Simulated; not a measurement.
# CH$_{3}$F$_{2}$Si (charge +1): what the fields show

Input

```
crystal:
  periodic: [false, false, false]
  atoms:
    - {symbol: C, position_ang: [1.106241, 0.390025, -0.737943]}
    - {symbol: F, position_ang: [1.548820, -0.802243, 0.103479]}
    - {symbol: F, position_ang: [-0.484134, -0.799903, 1.591770]}
    - {symbol: Si, position_ang: [0.796965, -1.740231, 1.571344]}
    - {symbol: H, position_ang: [0.146343, 0.691777, -0.328185]}
    - {symbol: H, position_ang: [1.058209, -0.019506, -1.743350]}
    - {symbol: H, position_ang: [1.906237, 1.110101, -0.588436]}
basis:
  gaussian:
    orbitals: def2-TZVPD
total_charge: 1
magnetization:
  spin_polarized: false
  initial_magnetization: 0
hamiltonian:
  xc: {name: PBE0}
output: {forces: true, orbitals: {seedname: orbitals}}
```

Run with:

```sh
dft run input.yaml --threads 1 --pin off --max-ram 2610MiB --events-out events.jsonl --progress --plain --runs-dir runs
```

Geometry: B3LYP/6-31G*.

These are results of isolated molecule in a Gaussian basis; Kohn-Sham density functional theory, functional PBE0, not measurements.

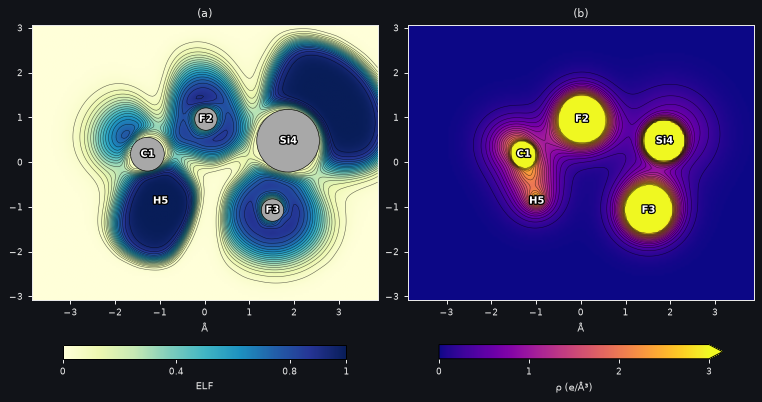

Figure 1. (a) ELF; (b) electron density on the plane of atoms F2, Si4 and F3. Grey discs cover the atomic cores in the ELF map.

Q: Describe what can be read from this map.

A:
- Atoms in the plane: C, F, Si and H.
- Si–F (1.59 Å): ρ is about 1.2 e/Å³ halfway; the ELF peaks at about 0.85 in the valence shell of F, 0.5 Å from its nucleus, and is about 0.50 at the midpoint.
- C–H (1.09 Å): ρ is about 2.2 e/Å³ halfway; the ELF climbs to about 1 towards the hydrogen, as it does in any bond to H; an ordinary covalent bond to hydrogen.
- The ELF also peaks beside F3, Si4 and F2, away from the bonds: lone-pair regions.

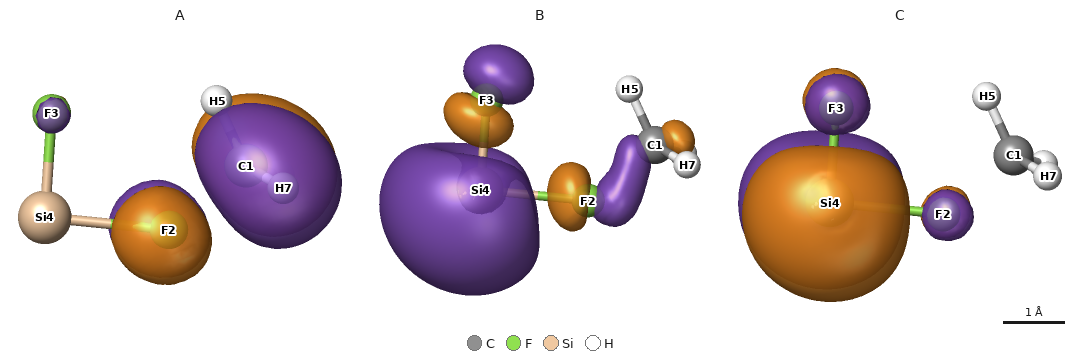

Figure 2. Three frontier orbitals at ±0.1 Å⁻³ᐟ² (orange and purple are the two phases), in no order.

Q: Which picture is the HOMO−1, the HOMO and the LUMO?

A: A is the HOMO−1 (−17.17 eV). Its weight (Hirshfeld) is mainly on C1 (about 40 %), F2 (about 25 %), H7 (about 15 %) and H6 (about 15 %). B is the HOMO (−15.09 eV). It lies mainly on Si4 (about 80 %), F3 (about 10 %) and F2 (about 5 %). C is the LUMO (−8.20 eV). By Hirshfeld shares it lies mainly on Si4 (about 90 %) and F3 (about 10 %).

Q: What is the HOMO–LUMO gap?

A: 6.89 eV between the orbital energies.

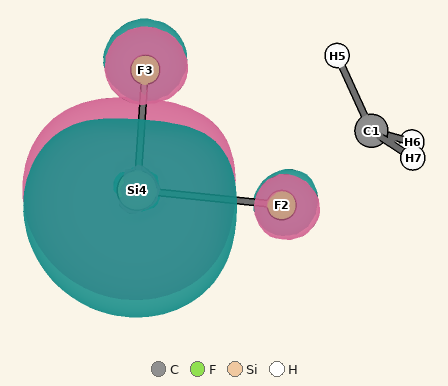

Figure 3. The LUMO at ±0.1 Å⁻³ᐟ² (teal and pink are the two phases), seen across its widest extent.

Q: What is the character of this orbital?

A: Its weight (Hirshfeld) is mainly on Si4 (about 90 %) and F3 (about 10 %). Its energy is −8.20 eV.

The run behind this (7 atoms in its input) took 12 s on one thread of Arm Neoverse N1. The host was shared with other jobs. The program was a development build.
